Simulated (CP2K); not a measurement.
# C 1s spectrum of thiophene dioxide

Thiophene dioxide (C₄H₄O₂S) as a free molecule: its C 1s excitations, computed by linear-response time-dependent DFT in CP2K (PBE with 45 % exact exchange, aug-cc-pVDZ basis) at a relaxed geometry; the core level is corrected by the GW2X method. Each line is drawn as a Gaussian of 0.4 eV full width. Dashed lines mark the ionisation thresholds.

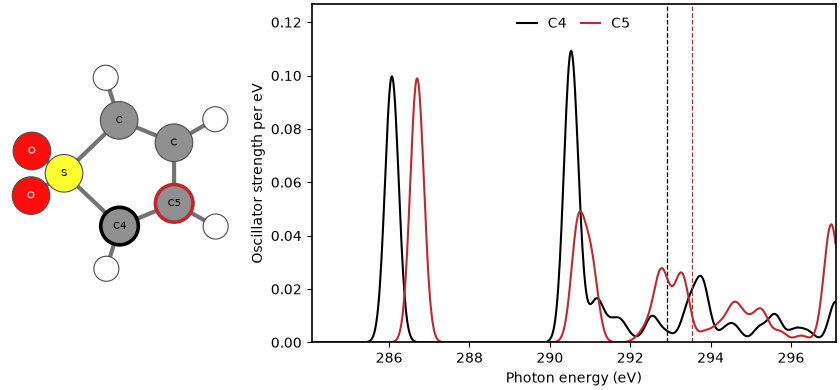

**Which C atom has its first maximum at the lowest photon energy?** C4 (bonded to C, S and H), at 286.1 eV.

**How far apart are the first maxima of C4 and C5?** 0.6 eV.

The level of C5 is the deepest: its ionisation energy, 293.5 eV, exceeds that of C4 by 0.6 eV. C4 and C5 stand for several atoms each with the same bonds; the curves are for one atom. Against measured spectra such C 1s lines come out up to 2.5 eV too high, by how much varies from molecule to molecule. Vibrations aren't included. Past the threshold the finite basis replaces the continuum by separate lines, which shouldn't be read one by one.

Cost of the run (CP2K, core-level spectrum, PBEh(45%), all-electron, C4H4O2S, 11 atoms, basis aug-cc-pVDZ): 25 s of wall time on 4 threads of Arm Neoverse V1, shared host.
